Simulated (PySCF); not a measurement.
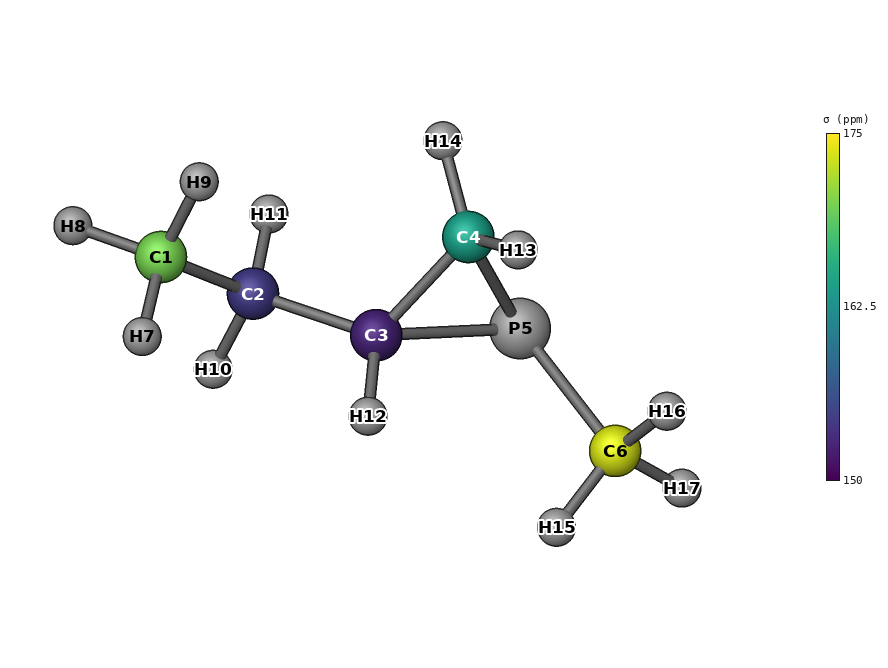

Atoms are coloured by their isotropic NMR shieldings (C only, the others grey). Computed geometry: GFN2-xTB optimisation. No frequency run is at hand to confirm it as a minimum. Properties computed with GIAO PBE0/pcSseg-1 NMR shielding, non-relativistic, gas phase (PySCF 2.14.0).

### Which C atom is the most shielded (lowest chemical shift)?

C6 (173.4 ppm).

### Which C atom is the least shielded (highest chemical shift)?

C3 (152.7 ppm).

### How wide is the range of C shifts?

20.7 ppm.

Give the isotropic NMR shieldings of the C atoms atom by atom.

```tsv
atom	σ (ppm)
C1	169.9
C2	154.5
C3	152.7
C4	164.2
C6	173.4
```

The geometry is semi-empirical. Around P such bond lengths and angles can be off by a tenth of an ångström or more and by several degrees, and values that hang on the shape move with them.

Cost: the PBE0/pcSseg-1 NMR shielding run behind this (17 atoms in its input) needed 72 s of wall time on one thread (processor not recorded).
